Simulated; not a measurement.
# RbSi: the cost of one run

Method: DFT PBE, scalar-relativistic, plane waves, PAW.

1 further run of the same task is left out (it didn't finish).

## (1) The structure to begin with

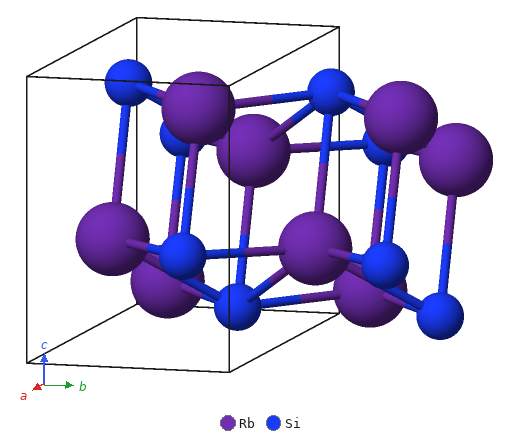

Start, viewed slightly off an axis; rubidium purple, silicon blue. 1×2×1 cells are drawn.

As a file:

```xyz
8
Lattice="8.3977 0.0000 0.0000 0.0000 4.5022 0.0000 0.0000 0.0000 6.1939" Properties=species:S:1:pos:R:3 pbc="T T T"
Rb    1.5116    1.1255    0.7742
Rb    6.8861    3.3766    5.4197
Rb    2.6873    3.3766    3.8712
Rb    5.7104    1.1255    2.3227
Si    0.3023    1.1255    3.7783
Si    8.0954    3.3766    2.4156
Si    3.8965    3.3766    0.6813
Si    4.5012    1.1255    5.5126
```

This is candidate A: FeB type (Pnma, No. 62).

(A quick probe on a coarse mesh, which set the mesh and smearing, is not shown.)

## (3) Coarse relaxation (candidate A)

Contents of input.yaml:

```yaml
crystal:
  lattice:
    - [8.3976689444, 0.0, 0.0]
    - [0.0, 4.5021897562, 0.0]
    - [0.0, 0.0, 6.1939494507]
  atoms:
    - { symbol: Rb, position: [0.18, 0.25, 0.125] }
    - { symbol: Rb, position: [0.82, 0.75, 0.875] }
    - { symbol: Rb, position: [0.32, 0.75, 0.625] }
    - { symbol: Rb, position: [0.68, 0.25, 0.375] }
    - { symbol: Si, position: [0.036, 0.25, 0.61] }
    - { symbol: Si, position: [0.964, 0.75, 0.39] }
    - { symbol: Si, position: [0.464, 0.75, 0.11] }
    - { symbol: Si, position: [0.536, 0.25, 0.89] }
basis:
  ecutwfc: 420
kpoints:
  mp_grid: { grid: [2, 4, 4] }
hamiltonian:
  xc: pbe
scf:
  occupations: { method: gaussian, width: 0.1 }
  lower_state_search: "off"
output:
  forces: true
  stress: true
  eigenvalues: true
relax:
  adjacent_minimum: "off"
  f_tol: 0.04
  max_steps: 70
  cell: { stress_tol: 0.4 }
```

On the command line:

```console
dft run input.yaml --threads 1 --pin off --max-ram 2560MiB --backend cpu --events-out ev --progress --plain --runs-dir out
```

What time and memory should one allow on 1 thread of Intel Xeon Platinum 8259CL at 2.50GHz (Skylake/Cascade Lake), shared host?

About 1.8 min, with a peak of 0.58 GiB.
